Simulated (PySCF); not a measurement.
**C$_{5}$H$_{8}$BrNSi: density, localisation and related maps**

```xyz
16

C    -0.8860   -1.4962   -0.3768
C    -0.4116   -0.0485   -0.4874
Si   -1.4635    1.1237    0.6228
C     1.0250    0.0838   -0.0947
C     1.3942   -0.5000    1.1387
N     1.6756   -0.9833    2.1392
C     1.9192    0.7416   -0.8395
Br    3.7205    1.0152   -0.3458
H    -0.3028   -2.1473   -1.0278
H    -0.7861   -1.8600    0.6436
H    -1.9313   -1.5706   -0.6675
H    -0.5074    0.2767   -1.5283
H    -0.9387    2.4758    0.4319
H    -2.8450    1.0213    0.1578
H    -1.3301    0.6873    2.0086
H     1.6602    1.1895   -1.7862
```

Geometry: GFN2-xTB.

Level of theory: CAM-B3LYP/def2-SVPD, SCF density, gas phase (PySCF 2.14.0).

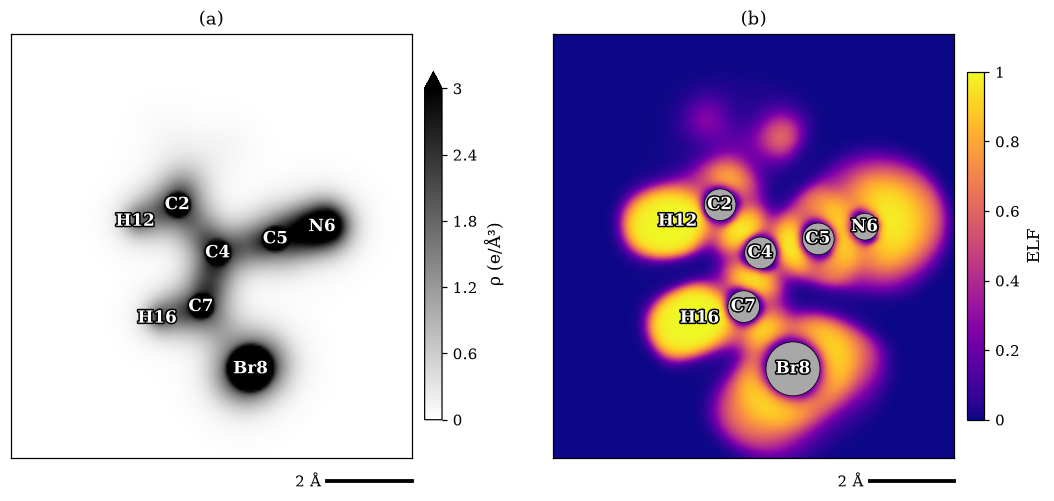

Figure 1. (a) electron density; (b) electron localisation function on the plane of atoms C4, C7 and H16. Grey discs cover the atomic cores in the ELF map.

### Interpret the plot.

The section cuts through C, N, Br and H sites.
C–N (1.15 Å): the density is about 3.6 e/Å³ at the midpoint; the ELF peaks at about 0.85 between the atoms (a multiple bond).
C–C (1.34 Å): the density is about 2.3 e/Å³ at the midpoint; the ELF peaks at about 0.95 between the atoms (a multiple bond).
C–Br (1.89 Å): ρ is about 1.1 e/Å³ halfway; the ELF peaks at about 0.90 between the atoms: a covalent bond.
C–H (1.08 Å): ρ is about 2.1 e/Å³ halfway; the ELF climbs to about 1 towards the hydrogen, as it does in any bond to H (an ordinary covalent bond to hydrogen).
C–C (1.41 Å): ρ is about 2 e/Å³ halfway; the ELF peaks at about 0.95 between the atoms (a covalent bond).
The ELF also peaks beside Br8 and N6, away from the bonds: lone-pair regions.

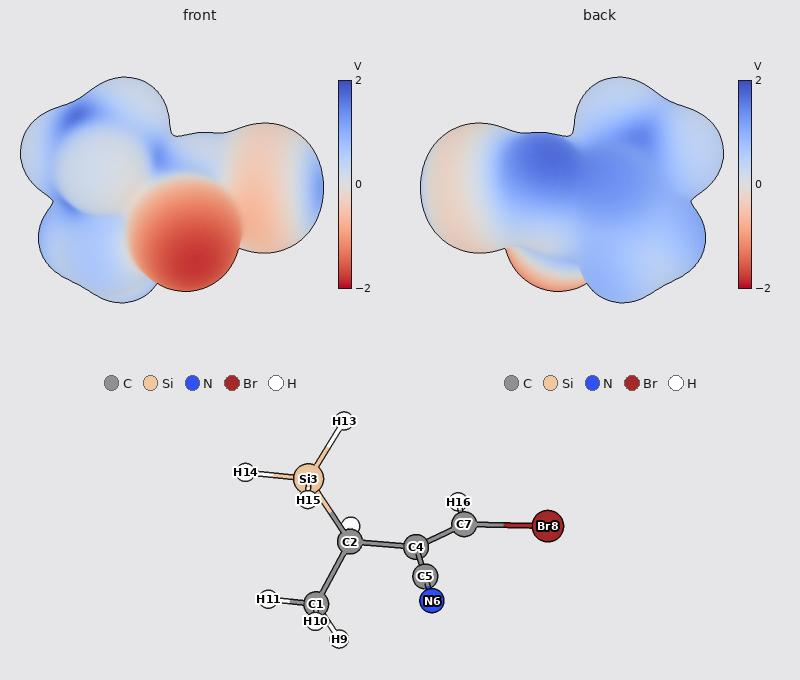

Figure 2. The electrostatic potential painted on the density surface at 0.002 e/bohr³, seen from the front and from behind; red is negative and blue positive. The bare structure is drawn below in the same view.

### Which sites attract a positive test charge, and which a negative one?

A positive charge is drawn to the negative regions and a negative charge to the positive ones. The most negative region (about −1.8 V, or −42 kcal/mol for a unit charge) lies over N6, the most positive (about +1.7 V, or +39 kcal/mol for a unit charge) over H16. Br8 shows a σ-hole: about +1.1 V, or +25 kcal/mol for a unit charge at the tip opposite its bond, against about −0.4 V, or −9 kcal/mol for a unit charge on its flanks. N6 is a likely acceptor of a hydrogen bond.

Run time: the TDDFT CAM-B3LYP/def2-SVPD run behind this (16 atoms in its input) needed 43 s of wall time on one thread of AMD EPYC 9R45, with a peak memory of 1.2 GiB. The host was shared, so the time is rough.
